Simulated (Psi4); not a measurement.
**SiBrCl3 (bromotrichlorosilane): CCSD/cc-pVDZ**

Aim: the energy change on altering one bond length of SiBrCl3 (bromotrichlorosilane) at CCSD/cc-pVDZ, from 2 runs. 

Program for the calculation: Psi4 1.11.

1 further run of the same task is left out (set aside as unsound or not needed).

## Step 1: The molecule

SiBrCl3: 5 atoms, total charge 0, spin state singlet. SMILES: `Cl[Si](Cl)(Cl)Br`. Geometry: relaxed at PBE0-D4/def2-TZVP.

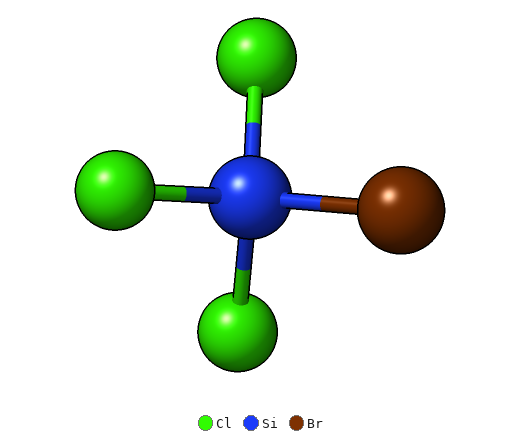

The structure, seen from a chosen angle (chlorine green, silicon blue, bromine brown).

## Step 2: A single-point energy at CCSD/cc-pVDZ

Contents of brcl3si.xyz:

```xyz
5
BrCl3Si
Cl    -0.852900    -0.217700     1.821600
Si     0.003400    -0.042600    -0.003200
Cl     1.690500    -1.158200    -0.059200
Cl    -1.285700    -0.709700    -1.412800
Br     0.494400     2.054400    -0.387900
```

Contents of calc.py:

```python
import psi4

psi4.set_memory('1600 MB')
psi4.set_num_threads(1)
psi4.core.set_output_file('psi4.out', False)

with open('brcl3si.xyz') as f:
    atoms = ''.join(f.readlines()[2:])
mol = psi4.geometry('0 1\n' + atoms + 'symmetry c1\nno_reorient\nno_com')

psi4.set_options(dict(basis='cc-pVDZ', puream=True, e_convergence=1e-09, d_convergence=1e-08, scf_type='pk', num_frozen_docc=29))

E, wfn = psi4.energy('ccsd', return_wfn=True)
print(f'ccsd energy: {E:.10f} Eh')
```

Run with:

```
python calc.py
```

psi4.out:

```text
=> Loading Basis Set <=

    Name: CC-PVDZ
    Role: ORBITAL
    Keyword: BASIS

         ---------------------------------------------------------
                                   SCF
                              RHF Reference
                        1 Threads,   1525 MiB Core
         ---------------------------------------------------------

  ==> Geometry <==

    Molecular point group: c1
    Full point group: C1

    Geometry (in Angstrom), charge = 0, multiplicity = 1:

       Center              X                  Y                   Z               Mass
    ------------   -----------------  -----------------  -----------------  -----------------
         CL          -0.852900000000    -0.217700000000     1.821600000000    34.968852682000
         SI           0.003400000000    -0.042600000000    -0.003200000000    27.976926534650
         CL           1.690500000000    -1.158200000000    -0.059200000000    34.968852682000
         CL          -1.285700000000    -0.709700000000    -1.412800000000    34.968852682000
         BR           0.494400000000     2.054400000000    -0.387900000000    78.918337600000

  Running in c1 symmetry.

  Rotational constants: A =      0.04426  B =      0.02767  C =      0.02767 [cm^-1]
  Rotational constants: A =   1326.83577  B =    829.66423  C =    829.60226 [MHz]
  Nuclear repulsion =  718.568526331859971

  Charge       = 0
  Multiplicity = 1
  Electrons    = 100
  Nalpha       = 50
  Nbeta        = 50

  ==> Algorithm <==

  SCF Algorithm Type is PK.
  DIIS enabled.
  MOM disabled.
  Fractional occupation disabled.
  Guess Type is SAD.
  Energy threshold   = 1.00e-09
  Density threshold  = 1.00e-08
  Integral threshold = 1.00e-12

  ==> Primary Basis <==

  Basis Set: CC-PVDZ
    Blend: CC-PVDZ
    Number of shells: 43
    Number of basis functions: 99
    Number of Cartesian functions: 105
    Spherical Harmonics?: true
    Max angular momentum: 2

  ==> Integral Setup <==

  Using in-core PK algorithm.
   Calculation information:
      Number of atoms:                   5
      Number of AO shells:              43
      Number of primitives:            290
      Number of atomic orbitals:       105
      Number of basis functions:        99

      Integral cutoff                 1.00e-12
      Number of threads:                 1

  Performing in-core PK
  Using 24507450 doubles for integral storage.
  We computed 403369 shell quartets total.
  Whereas there are 447931 unique shell quartets.

  ==> DiskJK: Disk-Based J/K Matrices <==

    J tasked:                  Yes
    K tasked:                  Yes
    wK tasked:                  No
    Memory [MiB]:             1144
    Schwarz Cutoff:          1E-12

  Minimum eigenvalue in the overlap matrix is 1.0272335477E-02.
  Reciprocal condition number of the overlap matrix is 3.0108340733E-03.
    Using symmetric orthogonalization.

  ==> Pre-Iterations <==

  SCF Guess: Superposition of Atomic Densities via on-the-fly atomic UHF (no occupation information).

   -------------------------
    Irrep   Nso     Nmo
   -------------------------
     A         99      99
   -------------------------
    Total      99      99
   -------------------------

  ==> Iterations <==

                        Total Energy        Delta E     RMS |[F,P]|

   @RHF iter SAD: -4238.51719746827894   -4.23852e+03   0.00000e+00
   @RHF iter   1: -4239.89056315507059   -1.37337e+00   5.63027e-03 ADIIS/DIIS
   @RHF iter   2: -4239.99697393076076   -1.06411e-01   2.46854e-03 ADIIS/DIIS
   @RHF iter   3: -4240.02674833028777   -2.97744e-02   4.25933e-04 ADIIS/DIIS
   @RHF iter   4: -4240.02794058531072   -1.19226e-03   1.00532e-04 ADIIS/DIIS
   @RHF iter   5: -4240.02808719727545   -1.46612e-04   2.09481e-05 DIIS
   @RHF iter   6: -4240.02809321981658   -6.02254e-06   5.23626e-06 DIIS
   @RHF iter   7: -4240.02809358262675   -3.62810e-07   8.50462e-07 DIIS
   @RHF iter   8: -4240.02809359341882   -1.07921e-08   1.75638e-07 DIIS
   @RHF iter   9: -4240.02809359391267   -4.93856e-10   4.21015e-08 DIIS
   @RHF iter  10: -4240.02809359394541   -3.27418e-11   1.22813e-08 DIIS
   @RHF iter  11: -4240.02809359394541    0.00000e+00   2.63652e-09 DIIS
  Energy and wave function converged.

  ==> Post-Iterations <==

    Orbital Energies [Eh]
    ---------------------

    Doubly Occupied:

       1A   -490.098577     2A   -104.859026     3A   -104.859023
       4A   -104.859017     5A    -68.960031     6A    -65.235483
       7A    -58.592046     8A    -58.591146     9A    -58.591146
      10A    -10.588515    11A    -10.588509    12A    -10.588503
      13A     -9.884020    14A     -8.055617    15A     -8.055614
      16A     -8.055607    17A     -8.052771    18A     -8.052768
      19A     -8.052768    20A     -8.052765    21A     -8.052761
      22A     -8.052758    23A     -7.495775    24A     -7.489148
      25A     -7.489148    26A     -6.294626    27A     -4.401521
      28A     -4.401521    29A     -4.401275    30A     -3.231924
      31A     -3.228676    32A     -3.228676    33A     -3.221353
      34A     -3.221353    35A     -1.172982    36A     -1.123243
      37A     -1.123233    38A     -1.047465    39A     -0.721095
      40A     -0.598014    41A     -0.598009    42A     -0.582474
      43A     -0.519751    44A     -0.519749    45A     -0.495127
      46A     -0.495124    47A     -0.487290    48A     -0.473906
      49A     -0.445059    50A     -0.445058

    Virtual:

      51A      0.114044    52A      0.163721    53A      0.163728
      54A      0.167602    55A      0.337034    56A      0.383210
      57A      0.401725    58A      0.401727    59A      0.414857
      60A      0.414858    61A      0.492889    62A      0.503095
      63A      0.503099    64A      0.680202    65A      0.684580
      66A      0.684582    67A      0.725222    68A      0.725224
      69A      0.730404    70A      0.738939    71A      0.738941
      72A      0.779125    73A      0.779130    74A      0.800149
      75A      0.856463    76A      0.873529    77A      0.873533
      78A      0.895707    79A      0.924335    80A      0.924338
      81A      0.941791    82A      0.951958    83A      0.951964
      84A      0.979475    85A      0.986824    86A      0.986828
      87A      1.027669    88A      1.040819    89A      1.040830
      90A      1.088753    91A      1.207906    92A      1.207923
      93A      1.223318    94A      1.261664    95A      1.261670
      96A      1.368288    97A      1.550624    98A      1.550637
      99A      1.553516

    Final Occupation by Irrep:
              A
    DOCC [    50 ]
    NA   [    50 ]
    NB   [    50 ]

  @RHF Final Energy: -4240.02809359394541

   => Energetics <=

    Nuclear Repulsion Energy =            718.5685263318599709
    One-Electron Energy =               -7321.7311460155651730
    Two-Electron Energy =                2363.1345260897592198
    Total Energy =                      -4240.0280935939463234

Computation Completed

Properties will be evaluated at   0.000000,   0.000000,   0.000000 [a0]

Properties computed using the SCF density matrix

 Multipole Moments:

 ------------------------------------------------------------------------------------
     Multipole            Electronic (a.u.)      Nuclear  (a.u.)        Total (a.u.)
 ------------------------------------------------------------------------------------

 L = 1.  Multiply by 2.5417464519 to convert [e a0] to [Debye]
 Dipole X            :        -18.3795853           18.3944051            0.0148199
 Dipole Y            :        -67.6873226           67.7512169            0.0638943
 Dipole Z            :         14.4977633          -14.5095062           -0.0117429
 Magnitude           :                                                    0.0666334

 ------------------------------------------------------------------------------------

	total time  =         53 seconds =       0.88 minutes
 MINTS: Wrapper to libmints.

   Calculation information:
      Number of threads:                 1
      Number of atoms:                   5
      Number of AO shells:              43
      Number of SO shells:              43
      Number of primitives:            290
      Number of atomic orbitals:       105
      Number of basis functions:        99

      Number of irreps:                  1
      Integral cutoff                 1.00e-12
      Number of functions per irrep: [  99 ]

 OEINTS: Overlap, kinetic, potential, dipole, and quadrupole integrals
         stored in file 35.

      Computing two-electron integrals...done
      Computed 10860300 non-zero two-electron integrals.
        Stored in file 33.

	Wfn Parameters:
	--------------------
	Wavefunction         = CCSD
	Number of irreps     = 1
	Number of MOs        = 99
	Number of active MOs = 70
	AO-Basis             = NONE
	Semicanonical        = false
	Reference            = RHF
	Print Level          = 1

	IRREP	# MOs	# FZDC	# DOCC	# SOCC	# VIRT	# FZVR
	-----	-----	------	------	------	------	------
	 A	   99	    29	    21	    0	    49	    0
	Transforming integrals...
	IWL integrals will be deleted.
	(OO|OO)...
	Presorting SO-basis two-electron integrals.
	Sorting File: SO Ints (nn|nn) nbuckets = 1
	Constructing frozen core operators
	Starting first half-transformation.
	Sorting half-transformed integrals.
	First half integral transformation complete.
	Starting second half-transformation.
	Two-electron integral transformation complete.
	(OO|OV)...
	Starting second half-transformation.
	Two-electron integral transformation complete.
	(OO|VV)...
	Starting second half-transformation.
	Two-electron integral transformation complete.
	(OV|OO)...
	Starting first half-transformation.
	Sorting half-transformed integrals.
	First half integral transformation complete.
	Starting second half-transformation.
	Two-electron integral transformation complete.
	(OV|OV)...
	Starting second half-transformation.
	Two-electron integral transformation complete.
	(OV|VV)...
	Starting second half-transformation.
	Two-electron integral transformation complete.
	(VV|OO)...
	Starting first half-transformation.
	Sorting half-transformed integrals.
	First half integral transformation complete.
	Starting second half-transformation.
	Two-electron integral transformation complete.
	(VV|OV)...
	Starting second half-transformation.
	Two-electron integral transformation complete.
	(VV|VV)...
	Starting second half-transformation.
	Two-electron integral transformation complete.
	Frozen core energy     =  -4638.11700291245961

	Size of irrep 0 of <ab|cd> integrals:      5.765 (MW) /     46.118 (MB)
	Total:                                     5.765 (MW) /     46.118 (MB)

	Size of irrep 0 of <ia|bc> integrals:      2.471 (MW) /     19.765 (MB)
	Total:                                     2.471 (MW) /     19.765 (MB)

	Size of irrep 0 of tijab amplitudes:       1.059 (MW) /      8.471 (MB)
	Total:                                     1.059 (MW) /      8.471 (MB)

	Nuclear Rep. energy          =    718.56852633185997
	SCF energy                   =  -4240.02809359394541
	One-electron energy          =   -587.00010882337097
	Two-electron energy          =    266.52049181003622
	Reference energy             =  -4240.02809359393450

	total time  =          3 seconds =       0.05 minutes
            **************************
            *                        *
            *        CCENERGY        *
            *                        *
            **************************

    Nuclear Rep. energy (wfn)     =  718.568526331859971
    SCF energy          (wfn)     = -4240.028093593945414
    Reference energy    (file100) = -4240.028093593934500

    Input parameters:
    -----------------
    Wave function   =     CCSD
    Reference wfn   =     RHF
    Brueckner       =     No
    Memory (Mbytes) =     1600.0
    Maxiter         =     50
    R_Convergence   =     1.0e-07
    E_Convergence   =     1.0e-09
    Restart         =     Yes
    DIIS            =     Yes
    AO Basis        =     NONE
    ABCD            =     NEW
    Cache Level     =     2
    Cache Type      =     LOW
    Print Level     =     1
    Num. of threads =     1
    # Amps to Print =     10
    Print MP2 Amps? =     No
    Analyze T2 Amps =     No
    Print Pair Ener =     No
    Local CC        =     No
    SCS-MP2         =     False
    SCSN-MP2        =     False
    SCS-CCSD        =     False

MP2 correlation energy -0.6160326127550828
                Solving CC Amplitude Equations
                ------------------------------
  Iter             Energy              RMS        T1Diag      D1Diag    New D1Diag    D2Diag
  ----     ---------------------    ---------   ----------  ----------  ----------   --------
     0        -0.616032612755083    0.000e+00    0.000000    0.000000    0.000000    0.121777
     1        -0.644277082118355    6.604e-02    0.006086    0.018367    0.018367    0.128652
     2        -0.655317482209836    1.926e-02    0.006470    0.019182    0.019182    0.133486
     3        -0.657076915963820    7.229e-03    0.007372    0.022351    0.022351    0.134653
     4        -0.657044230137509    1.394e-03    0.007551    0.023037    0.023037    0.134857
     5        -0.657039595353532    4.423e-04    0.007610    0.023289    0.023289    0.134879
     6        -0.657033565469472    1.268e-04    0.007624    0.023353    0.023353    0.134872
     7        -0.657032747477854    3.702e-05    0.007627    0.023365    0.023365    0.134868
     8        -0.657033398013207    9.412e-06    0.007627    0.023367    0.023367    0.134867
     9        -0.657033341638469    2.437e-06    0.007627    0.023367    0.023367    0.134867
    10        -0.657033288645538    7.088e-07    0.007627    0.023367    0.023367    0.134867
    11        -0.657033309954005    1.977e-07    0.007627    0.023367    0.023367    0.134867
    12        -0.657033311413256    5.713e-08    0.007627    0.023367    0.023367    0.134867
    13        -0.657033314483943    2.069e-08    0.007627    0.023367    0.023367    0.134867
    14        -0.657033314638988    6.558e-09    0.007627    0.023367    0.023367    0.134867
    15        -0.657033314490851    2.057e-09    0.007627    0.023367    0.023367    0.134867

    Iterations converged.

    Largest TIA Amplitudes:
             12   3         0.0170036312
             11   1         0.0147226157
             10   2         0.0147210093
              9   0        -0.0146042390
             15   2         0.0139147562
             16   1         0.0139136888
             17   3         0.0116601469
             12  10        -0.0073029265
              9  39         0.0068817134
             19   2        -0.0064235390

    Largest TIjAb Amplitudes:
     17  17   0   0        -0.0245693378
      9   9   0   0        -0.0223684469
     12  12   3   3        -0.0203279939
     19  19  20  20        -0.0187844483
     20  20  19  19        -0.0187834684
     20  20  17  17        -0.0186463481
     19  19  16  16        -0.0186448105
     11  11   1   1        -0.0184798703
     10  10   2   2        -0.0184774306
     20  20  20  20        -0.0184517258

    SCF energy       (wfn)                    = -4240.028093593945414
    Reference energy (file100)                = -4240.028093593934500

    Opposite-spin MP2 correlation energy      =   -0.441122463984777
    Same-spin MP2 correlation energy          =   -0.174910148770306
    Singles MP2 correlation energy            =   -0.000000000000000
    MP2 correlation energy                    =   -0.616032612755083
      * MP2 total energy                      = -4240.644126206689180

    Opposite-spin CCSD correlation energy     =   -0.491962120435819
    Same-spin CCSD correlation energy         =   -0.165071194055032
    Singles CCSD correlation energy           =    0.000000000000000
    CCSD correlation energy                   =   -0.657033314490851
      * CCSD total energy                     = -4240.685126908425445
```

Standard output:

```text
ccsd energy: -4240.6851269084 Eh
```

Run time: 2.3 min. Hardware: 1 thread of Intel Xeon Platinum 8488C (Sapphire Rapids), shared host; peak memory 0.66 GiB.

(Part 1 of 2 ends here.)
